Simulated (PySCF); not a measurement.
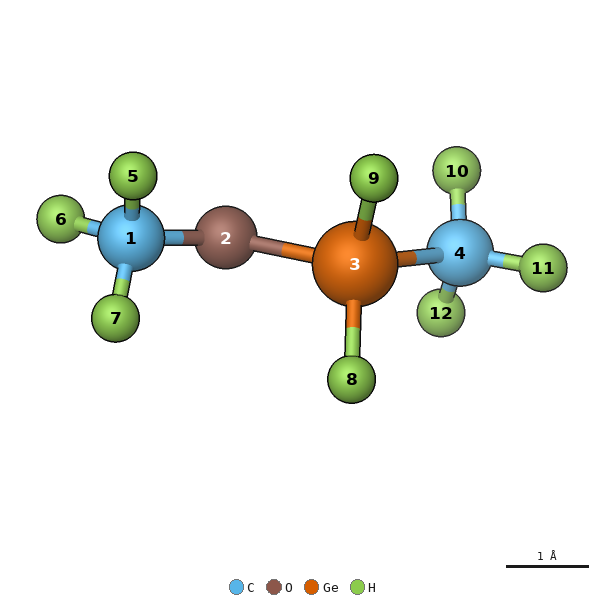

Orthographic view with a scale bar. The geometry was computed by an optimisation with PBE0-D3(BJ)/def2-SVP. No frequency run is at hand to confirm it as a minimum.

Reconstruct the coordinates (Å) as seen: x to the right, y up, z towards the viewer, origin at the mean of the atomic positions.

```xyz
12
C2H8GeO
C   -2.12   0.16   0.43
O   -0.96   0.17  -0.35
Ge   0.63  -0.16   0.41
C    1.91  -0.02  -1.03
H   -2.09   0.92   1.24
H   -2.98   0.39  -0.22
H   -2.31  -0.82   0.90
H    0.58  -1.57   1.04
H    0.86   0.89   1.52
H    1.87   0.99  -1.47
H    2.93  -0.20  -0.66
H    1.68  -0.76  -1.81
```

Time and hardware: the PBE0-D3(BJ)/def2-SVP geometry optimisation behind this (12 atoms in its input) needed 16 s of wall time on one thread (processor not recorded).
